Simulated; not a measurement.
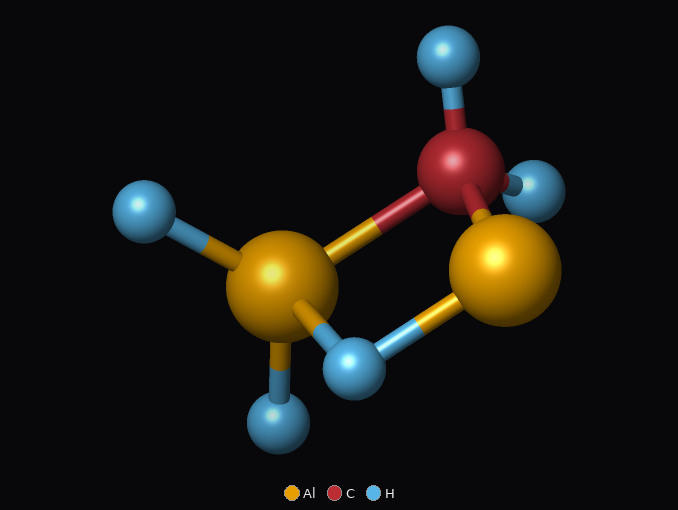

The species is neutral and a spin doublet. The computed structure is the end point of a PBE0-D4/def2-TZVP optimisation. No frequency run is at hand to confirm it as a minimum. Properties computed with UKS PBE-D4/def2-TZVPP.

Computed properties:

The species is CH₅Al₂.
- ⟨S²⟩ of the determinant: 0.753
- dispersion correction: −14.3 kJ/mol

The PBE-D4/def2-TZVPP run behind this (8 atoms in its input) needed 3.8 s of wall time on 2 threads of Arm Neoverse V1. The host was shared, and the program was a development build.
